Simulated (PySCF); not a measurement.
## C₃H₇ClOSi: one change and its effect

System: C₃H₇ClOSi.
Method of the first run: TDDFT HF/def2-SVPD, vertical, gas phase, core orbitals frozen in the response (PySCF 2.14.0).

The geometry comes from this level: PBE0-D3(BJ)/def2-SVP. Text and figures count atoms from 1; the logs count them from 0 in places.

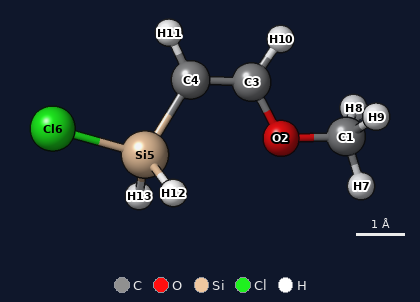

Fig. 1: The input geometry (ball-and-stick view, seen at a tilt; atoms are numbered from 1 in the order of the input). Bond lengths as drawn: Cl–Si 2.08 Å, C–C 1.34 Å, C–H 1.09 to 1.10 Å, C–O 1.34 to 1.40 Å, C–Si 1.85 Å and H–Si 1.49 Å.

Input, the first run:
```
{"job": {"kind": "uv", "xc": "HF", "basis": "def2-SVPD", "ip": true}, "charge": 0, "multiplicity": 1}
C     -2.238298    -0.376116     0.534688
O     -0.844674    -0.286659     0.382369
C     -0.371753     0.676607    -0.426109
C      0.939438     0.783404    -0.680541
Si     2.151849    -0.414858     0.048636
Cl     4.055501     0.157941    -0.559998
H     -2.432470    -1.169454     1.267062
H     -2.665090     0.568789     0.913029
H     -2.732943    -0.641342    -0.415694
H     -1.126460     1.357242    -0.846176
H      1.267790     1.591278    -1.338776
H      1.930368    -1.809471    -0.431094
H      2.141864    -0.409753     1.539219
```

The first line tells a small driver script what to run in PySCF; the rest is the geometry in Å.

Launched with:
```bash
OMP_NUM_THREADS=1 python <driver script> task.json out
```

Hardware: 1 CPU thread, shared host.

Output (the first run):
```
final grid: 106112 points
cycle   1  E = -940.5368456055  dE =  8.395e-01  |g| = 5.598e-01  |ddm| = 4.541e+00
cycle   2  E = -940.6207906537  dE = -8.395e-02  |g| = 2.375e-01  |ddm| = 1.443e+00
cycle   3  E = -940.6335838334  dE = -1.279e-02  |g| = 6.637e-02  |ddm| = 4.756e-01
cycle   4  E = -940.6349142831  dE = -1.330e-03  |g| = 1.811e-02  |ddm| = 1.556e-01
cycle   5  E = -940.6350176597  dE = -1.034e-04  |g| = 4.245e-03  |ddm| = 4.341e-02
cycle   6  E = -940.6350277176  dE = -1.006e-05  |g| = 1.423e-03  |ddm| = 1.278e-02
cycle   7  E = -940.6350293745  dE = -1.657e-06  |g| = 8.343e-04  |ddm| = 3.734e-03
cycle   8  E = -940.6350297635  dE = -3.891e-07  |g| = 2.119e-04  |ddm| = 2.780e-03
cycle   9  E = -940.6350298085  dE = -4.496e-08  |g| = 6.947e-05  |ddm| = 1.264e-03
cycle  10  E = -940.6350298120  dE = -3.483e-09  |g| = 2.017e-05  |ddm| = 3.831e-04
cycle  11  E = -940.6350298123  dE = -3.188e-10  |g| = 5.554e-06  |ddm| = 1.210e-04
converged SCF energy = -940.6350298123

Static polarisability (au): isotropic 79.588, principal 61.256 69.564 107.944

Singlet excitations
state   eV       nm        f      main configurations
  1   6.6461    186.6   0.54111   H->L+2 0.86
  2   7.2065    172.0   0.03042   H->L 0.45, H->L+3 0.41
  3   7.9957    155.1   0.00583   H->L+6 0.23, H->L+1 0.22, H->L 0.18
  4   8.2544    150.2   0.00646   H-2->L+2 0.26, H-3->L+2 0.16, H->L+4 0.14
  5   8.3499    148.5   0.00479   H->L+4 0.26, H-2->L+2 0.15, H->L+5 0.10
  6   8.5694    144.7   0.00555   H->L+1 0.31, H->L+5 0.17, H->L 0.10
  7   8.8640    139.9   0.01073   H->L+1 0.24, H->L+9 0.16, H->L+6 0.12
  8   9.0280    137.3   0.02255   H-1->L+4 0.37, H-1->L+1 0.13
  9   9.1498    135.5   0.02997   H-2->L+4 0.35, H-2->L+1 0.17, H-2->L+3 0.13
 10   9.3314    132.9   0.01236   H->L+8 0.60, H->L+7 0.18

Triplet excitations (Tamm-Dancoff, eV): 3.4607 6.9516 7.6112 7.7140
Vertical ionisation energy (delta-SCF) = 8.0866 eV
```

The input of the second run differs as follows (lines with − go, lines with + come):
```diff
-"xc": "HF"
+"xc": "CAM-B3LYP"
```

Predict how the results change.

The total energies belong to different methods, so their difference says nothing on which is more stable or more accurate. The HOMO goes from −9.67 to −8.35 eV. The LUMO goes from 2.29 to 0.65 eV. The dipole moment goes from 4.69 to 4.47 D. The lowest excitation goes from 6.65 to 6.13 eV. The strongest computed line goes from 6.65 to 6.13 eV (the strongest in each run, whichever transition that is). The method changes from HF to CAM-B3LYP. The SCF takes 13 iterations against 11.

Output (the second run):
```
coarse grid: 11936 points
cycle   1  E = -942.8353805842  dE =  6.083e-01  |g| = 5.494e-01  |ddm| = 5.116e+00
cycle   2  E = -942.8341316935  dE =  1.249e-03  |g| = 6.030e-01  |ddm| = 1.629e+00
cycle   3  E = -942.9026979547  dE = -6.857e-02  |g| = 7.429e-02  |ddm| = 7.103e-01
cycle   4  E = -942.9036154336  dE = -9.175e-04  |g| = 3.156e-02  |ddm| = 1.430e-01
cycle   5  E = -942.9038379011  dE = -2.225e-04  |g| = 9.982e-03  |ddm| = 5.658e-02
cycle   6  E = -942.9038612481  dE = -2.335e-05  |g| = 2.436e-03  |ddm| = 1.710e-02
cycle   7  E = -942.9038630979  dE = -1.850e-06  |g| = 5.147e-04  |ddm| = 5.421e-03
final grid: 106112 points
cycle   8  E = -943.0293115464  dE = -2.120e-05  |g| = 2.782e-03  |ddm| = 5.698e-02
cycle   9  E = -943.0293120437  dE = -4.973e-07  |g| = 2.525e-03  |ddm| = 7.993e-03
cycle  10  E = -943.0293134657  dE = -1.422e-06  |g| = 4.063e-04  |ddm| = 3.038e-03
cycle  11  E = -943.0293134932  dE = -2.751e-08  |g| = 1.465e-04  |ddm| = 6.120e-04
cycle  12  E = -943.0293134983  dE = -5.081e-09  |g| = 2.459e-05  |ddm| = 2.263e-04
cycle  13  E = -943.0293134984  dE = -1.442e-10  |g| = 8.463e-06  |ddm| = 5.352e-05
converged SCF energy = -943.0293134984

Static polarisability (au): isotropic 84.506, principal 64.135 74.165 115.219

Singlet excitations
state   eV       nm        f      main configurations
  1   6.1350    202.1   0.42083   H->L 0.97
  2   6.3230    196.1   0.00864   H->L+1 0.66, H->L+2 0.15, H->L+3 0.12
  3   6.8452    181.1   0.01135   H->L+2 0.66, H->L+1 0.19
  4   7.1872    172.5   0.00153   H-2->L 0.69, H-3->L 0.17
  5   7.3009    169.8   0.01491   H->L+4 0.79
  6   7.3649    168.3   0.00322   H->L+3 0.69, H->L+5 0.14
  7   7.6874    161.3   0.00078   H->L+5 0.41, H-1->L+2 0.27, H->L+3 0.09
  8   7.7473    160.0   0.02013   H-1->L+2 0.40, H->L+5 0.26, H-1->L+1 0.08
  9   7.8002    159.0   0.00758   H-2->L+2 0.51, H-1->L 0.19, H-2->L+1 0.12
 10   7.9086    156.8   0.04206   H-1->L 0.74, H-2->L+2 0.15

Triplet excitations (Tamm-Dancoff, eV): 3.8368 6.1880 6.7196 6.7599
Vertical ionisation energy (delta-SCF) = 9.0770 eV
```

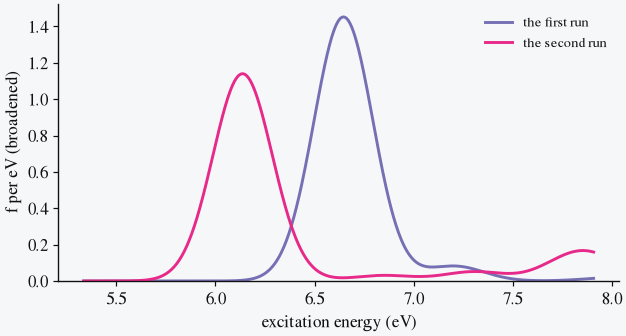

Fig. 2: Absorption of the two runs from their computed states, each broadened by a Gaussian of 0.35 eV full width; the range ends where the shorter list of states ends.

The two runs side by side:

```tsv
quantity	the first run	the second run
outcome	converged	converged
total energy (hartree)	−940.635030	−943.029313
HOMO (eV)	−9.67	−8.35
LUMO (eV)	2.29	0.65
dipole moment (D)	4.69	4.47
lowest excitation (eV)	6.65	6.13
SCF iterations	11	13
strongest computed line (eV)	6.65	6.13
basis functions	190	190
wall time (shared host)	25 s	83 s
```

Hardware for the timed runs behind this: one thread of Arm Neoverse V1. The machines were shared with other jobs.
